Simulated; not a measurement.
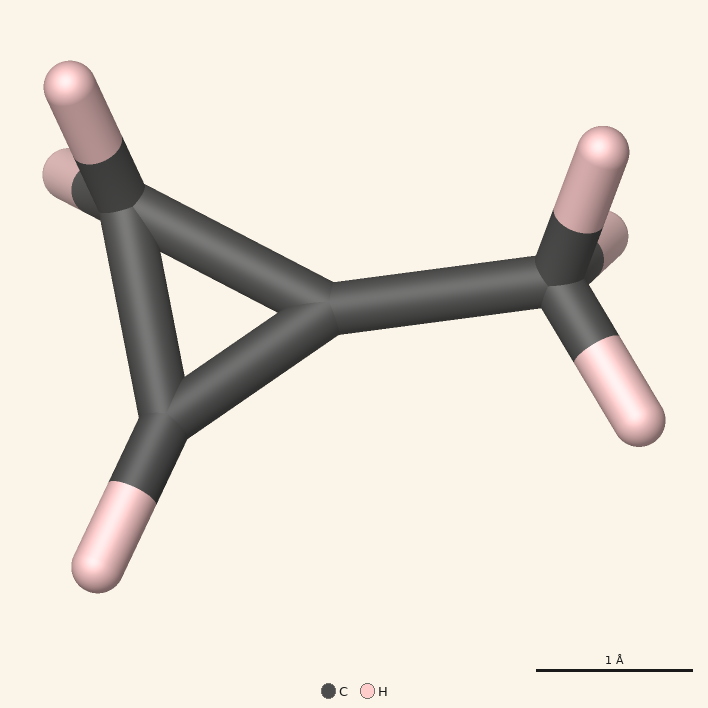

Starting geometry of the run.

Input:

```yaml
crystal:
  periodic: [false, false, false]
  atoms:
    - {symbol: C, position_ang: [-1.043830, 0.759101, -0.695712]}
    - {symbol: C, position_ang: [-0.069312, -0.136878, -0.064982]}
    - {symbol: C, position_ang: [0.402586, -1.309867, 0.185664]}
    - {symbol: C, position_ang: [1.150678, -0.168680, 0.805415]}
    - {symbol: H, position_ang: [-1.788574, 0.204682, -1.269256]}
    - {symbol: H, position_ang: [-1.557490, 1.357567, 0.062629]}
    - {symbol: H, position_ang: [-0.537769, 1.462890, -1.363301]}
    - {symbol: H, position_ang: [0.354824, -2.379458, 0.072295]}
    - {symbol: H, position_ang: [1.055974, 0.024664, 1.876043]}
    - {symbol: H, position_ang: [2.115814, 0.134779, 0.394303]}
basis:
  gaussian: {orbitals: "6-31G*"}
hamiltonian: {xc: {name: r2SCAN}}
md: {timestep: 1 fs, n_steps: 50, ensemble: nve, temperature: 500, initial_velocities: maxwell_boltzmann, seed: 444}
```

It was started with:

```sh
dft run in.yaml --threads 4 --pin off --events-out ev --progress --plain --max-ram 10444MiB
```

Output (its end):

```
mean field -4240.21400709 eV, -155.8249906403 hartree, gradient 2.4e-5 eV, S^2 0.000000; 1 other end points of the search recorded, 0 dependent functions left out
the calculation of the forces begins
reference -4240.21401379 eV, -155.8249908866 hartree; 15, 15 occupied and 57, 57 virtual orbitals, 924 factors
md step    50: t =    50.00 fs  T =   242.0 K  F+E_penalty+E_count = -4240.21400709 eV  E_kin = 0.250253 eV  conserved = -4239.96375410 eV  (45 SCF iters)
Total energy: -4240.21401379 eV, -155.8249908866 hartree
Atom 0 at    -1.047652     0.759508    -0.686680 Å, force     0.975340     1.981805    -1.841520 eV/Å
Atom 1 at    -0.057575    -0.129931    -0.066865 Å, force    -0.457262     0.546752    -0.026203 eV/Å
Atom 2 at     0.467376    -1.296856     0.105590 Å, force    -0.271253    -0.791081     0.129880 eV/Å
Atom 3 at     1.091038    -0.195399     0.889955 Å, force     1.599682     0.882106    -1.347049 eV/Å
Atom 4 at    -2.028415     0.405162    -0.515616 Å, force    -1.423563    -0.606633     0.130699 eV/Å
Atom 5 at    -1.040967     1.839427    -0.319217 Å, force     0.330541    -1.300464    -0.279433 eV/Å
Atom 6 at    -0.913335     0.816433    -1.847544 Å, force    -0.154129    -0.159514     1.856450 eV/Å
Atom 7 at     0.457602    -2.355680    -0.098949 Å, force     0.090622    -0.143133    -0.035753 eV/Å
Atom 8 at     0.957315    -0.045446     1.952549 Å, force    -0.104826    -0.090730     0.505319 eV/Å
Atom 9 at     2.054914     0.220938     0.463093 Å, force    -0.585152    -0.319109     0.907611 eV/Å
Dipole moment:    -0.189004     0.034702    -0.114709 e Å
```

The run converged.

Cost: a run of the calculation behind this (10 atoms in its input) took 47 s (wall time) on 4 threads of Arm Neoverse V2. The host was shared with other jobs. The program was a development build.
